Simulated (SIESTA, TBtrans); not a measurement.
# Transport through 1 layer of MgO(001) between Fe (100) leads (relaxed at zero bias, lead layers held), part 2 of 4

Which level of theory is enough for the transmission of 1 layer of MgO(001) between Fe (100) leads (relaxed at zero bias, lead layers held)? The current runs along the third cell vector; the first and last atoms are layers of the leads.

SIESTA 5.4.2 and TBtrans 5.4.2; PBE, numerical atomic orbitals (DZP), PseudoDojo norm-conserving files converted to PSML; other levels are named step by step (the session's first sound run).

So far. Step 2 (Relaxing the channel): The path lists 12 of the run's 13 geometries; the energy of the last one is missing from the table. From the first geometry to the last the energy changes by -0.0985 eV.

### Step 3. One principal layer of the lead

This step: PBE, numerical atomic orbitals (DZP), PseudoDojo norm-conserving files converted to PSML; periodic bulk run (SIESTA 5.4.2).

System of this step: principal layer of the lead. The cell holds 6 atoms: 6 Fe. Its edges and angles: a = 2.866 Å, b = 2.866 Å, c = 8.598 Å, α = 90.0°, β = 90.0°, γ = 90.0°. The structure's axis is c.

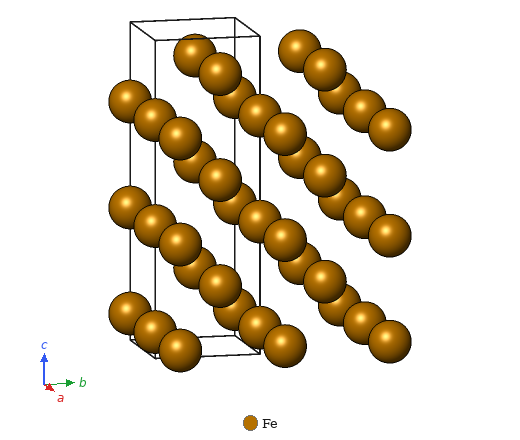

The cell of this step (iron orange). 2×2×1 cells are drawn. Some periodic images of atoms are drawn too.

The half-infinite leads enter through self-energies, which come from the Hamiltonian of one bulk principal layer. This run also gives the lead's Fermi level, to which the junction is matched.

ELEC.fdf

```
SystemLabel ELEC
NumberOfAtoms 6
NumberOfSpecies 3
%block ChemicalSpeciesLabel
  1 26 Fe
  2 8 O
  3 12 Mg
%endblock ChemicalSpeciesLabel
LatticeConstant 1.0 Ang
%block LatticeVectors
  2.866000 0.000000 0.000000
  0.000000 2.866000 0.000000
  0.000000 0.000000 8.598000
%endblock LatticeVectors
AtomicCoordinatesFormat Ang
%block AtomicCoordinatesAndAtomicSpecies
  0.000000 0.000000 0.716500 1
  1.433000 1.433000 2.149500 1
  0.000000 0.000000 3.582500 1
  1.433000 1.433000 5.015500 1
  0.000000 0.000000 6.448500 1
  1.433000 1.433000 7.881500 1
%endblock AtomicCoordinatesAndAtomicSpecies
%block DM.InitSpin
  1 2.60
  2 2.60
  3 2.60
  4 2.60
  5 2.60
  6 2.60
%endblock DM.InitSpin
XC.Functional GGA
XC.Authors PBE
PAO.BasisSize DZP
PAO.EnergyShift 0.01 Ry
PAO.SplitNorm 0.15
Mesh.Cutoff 300 Ry
ElectronicTemperature 300 K
Spin polarized
MaxSCFIterations 200
SCF.MustConverge true
SCF.DM.Tolerance 0.0001
SCF.H.Tolerance 0.001 eV
SCF.Mixer.Method Pulay
SCF.Mixer.Weight 0.05
SCF.Mixer.History 10
WriteMullikenPop 1
%block kgrid.MonkhorstPack
  10 0 0 0.0
  0 10 0 0.0
  0 0 12 0.0
%endblock kgrid.MonkhorstPack
Diag.ParallelOverK true
TS.HS.Save true
TS.DE.Save true
```

Launch:

```console
> OMP_NUM_THREADS=1 mpirun -n 4 siesta ELEC.fdf > periodic.lead.out
```

The log of the run:

```text
[set-up: chosen lines alone; mixer, timer, moment and ruler lines and repeats of a warning are left out throughout]
                           *  WELCOME TO SIESTA  *
reinit: Reading from file ELEC.fdf
reinit: System Label: ELEC
Semicore shell(s) with  8 electrons included in the valence for Fe
Semicore shell(s) with  8 electrons included in the valence for Mg
%block PAO.Basis                 # Define Basis set
# WARNING: This information might be incomplete!
Fe                    5                    # Species label, number of l-shells
 n=3   0   1                         # n, l, Nzeta
   2.379
   1.000
 n=4   0   2                         # n, l, Nzeta
   6.575      4.796
   1.000      1.000
 n=3   1   1                         # n, l, Nzeta
   2.635
   1.000
 n=4   1   1                         # n, l, Nzeta
   6.575
   1.000
 n=3   2   2                         # n, l, Nzeta
   4.098      2.575
   1.000      1.000
O                     2                    # Species label, number of l-shells
 n=2   0   2                         # n, l, Nzeta
   3.532      2.299
   1.000      1.000
 n=2   1   2 P   1                   # n, l, Nzeta, Polarization, NzetaPol
   4.300      2.782
   1.000      1.000
Mg                    4                    # Species label, number of l-shells
 n=2   0   1                         # n, l, Nzeta
   2.332
   1.000
 n=3   0   2                         # n, l, Nzeta
   7.124      5.248
   1.000      1.000
 n=2   1   1                         # n, l, Nzeta
   2.593
   1.000
 n=3   1   1                         # n, l, Nzeta
   7.124
   1.000
%endblock PAO.Basis
siesta: System type = bulk
initatomlists: Number of atoms, orbitals, and projectors:      6   114   108
redata: Spin configuration                          = collinear
redata: Mesh Cutoff                                 =   300.0000 Ry
redata: Max. number of SCF Iter                     =      200
Total number of electrons:    96.000000
siesta: k-grid: Number of k-points = 660
Attempting to read DM from file... Failed...
InitMesh: MESH = 30 x 30 x 90 = 81000
InitMesh: Mesh cutoff (required, used) =   300.000   302.825 Ry
[...]
iscf     Eharris(eV)        E_KS(eV)     FreeEng(eV)     dDmax    Ef(eV) dHmax(eV)
   scf:    1   -20384.439276   -20439.300187   -20439.312542  0.503140 -2.229971 11.610134
   scf:    2   -20448.750125   -20444.147119   -20444.159632  0.052121 -2.601901  9.963313
   scf:    3   -20460.301363   -20457.671010   -20457.684795  0.238227 -4.824219  0.801368
   scf:    4   -20457.509222   -20457.707218   -20457.721883  0.027337 -4.545935  0.883106
   scf:    5   -20457.963478   -20457.827709   -20457.842442  0.042380 -4.647630  0.318822
   scf:    6   -20457.861639   -20457.850299   -20457.864576  0.012414 -4.702150  0.055237
   scf:    7   -20457.850331   -20457.850341   -20457.864678  0.005754 -4.699679  0.095560
   scf:    8   -20457.852813   -20457.852244   -20457.866356  0.002879 -4.721017  0.009526
   scf:    9   -20457.852240   -20457.852243   -20457.866347  0.000133 -4.721020  0.012301
   scf:   10   -20457.852248   -20457.852246   -20457.866355  0.000069 -4.720257  0.008925
   scf:   11   -20457.852228   -20457.852238   -20457.866336  0.000127 -4.721293  0.014539
   scf:   12   -20457.852218   -20457.852240   -20457.866365  0.000355 -4.717831  0.001403
mix: Pulay -- inversion failed, > SVD [rank/size] 7 / 9
   scf:   13   -20457.852245   -20457.852243   -20457.866366  0.000043 -4.718296  0.000627
SCF Convergence by DM+H criterion
max |DM_out - DM_in|         :     0.0000426750
max |H_out - H_in|      (eV) :     0.0006269753
SCF cycle converged after 13 iterations
[...]
siesta: E_KS(eV) =           -20457.8522
[...]
Max    0.000000    constrained
[...]
siesta: Final energy (eV):
siesta:  Band Struct. =   -3488.496891
siesta:       Kinetic =    9406.327600
siesta:       Hartree =    5103.891426
siesta:         Edftu =       0.000000
siesta:       Eso     =       0.000000
siesta:    Ext. field =       0.000000
siesta:         Exch. =   -2746.006123
siesta:         Corr. =    -157.134957
siesta:     Bulk bias =       0.000000
siesta:   Exch.-corr. =   -2903.141080
siesta:  Ion-electron =  -20188.304039
siesta:       Ion-ion =  -11876.626150
siesta:       Ekinion =       0.000000
siesta: D3 dispersion =       0.000000
siesta:         Total =  -20457.852243
siesta:         Fermi =      -4.718296
[...]
WARNING: BASIS_ENTHALPY and BASIS_HARRIS_ENTHALPY files are deprecated. They will be removed in future releases.
[...]
Mulliken Atomic Populations:
Atom #   charge [q] valence [e]      Sz [e]  Species
     1     0.000000   16.000000    2.310382  Fe
     2     0.000000   16.000000    2.310382  Fe
     3     0.000000   16.000000    2.310382  Fe
     4    -0.000000   16.000000    2.310382  Fe
     5    -0.000000   16.000000    2.310382  Fe
     6    -0.000000   16.000000    2.310382  Fe
-------------------------------------------
 Total     0.000000               13.862290
[...]
Job completed
Job completed
```

It took 60 s on 4 MPI ranks of Arm Neoverse V1, shared host; peak memory 0.77 GiB.

This step gave:

* free energy: -20457.8664 eV
* Fermi energy: -4.718 eV
* orbitals: 114
* largest coupling past the next principal layer: 0 eV

Mulliken moment by atom:

```
atom  Mulliken moment (μB)
 Fe1                  2.31
 Fe2                  2.31
 Fe3                  2.31
 Fe4                  2.31
 Fe5                  2.31
 Fe6                  2.31
```

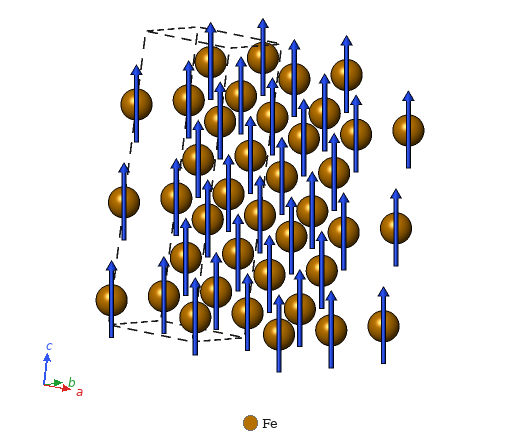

Mulliken moment as arrows, the longest 2.31 μB. Up and down stand for the sign. Arrows give size and sign along the axis of quantisation, drawn up and down the page. 2×2×1 cells are drawn. Some periodic images of atoms are drawn too.

SIESTA lists orbital radii in bohr. The longest on the lead's atoms, 6.58 bohr, is 3.48 Å, so two such orbitals overlap up to 6.96 Å; the nearest atoms of layers two apart are 10.23 Å apart. The projectors of the pseudopotentials let the Hamiltonian reach a little farther than the overlap.

The open system couples each principal layer to its neighbours alone. The stored Hamiltonian has no element past the next layer.

[end of part 2 of 4]

[Logs are printed without paths, hosts, clocks, repeated set-up lines and the standing remarks that a program may print on its own settings, such as how far it seeks lower states.]

[Hosts, paths, dates, database ids (printed as entryN), source tags and the programs' standing remarks are cut or masked in the printed files.]

[The hand estimate by Mott's formula is printed only where it lies within 25 % of the full integral.]
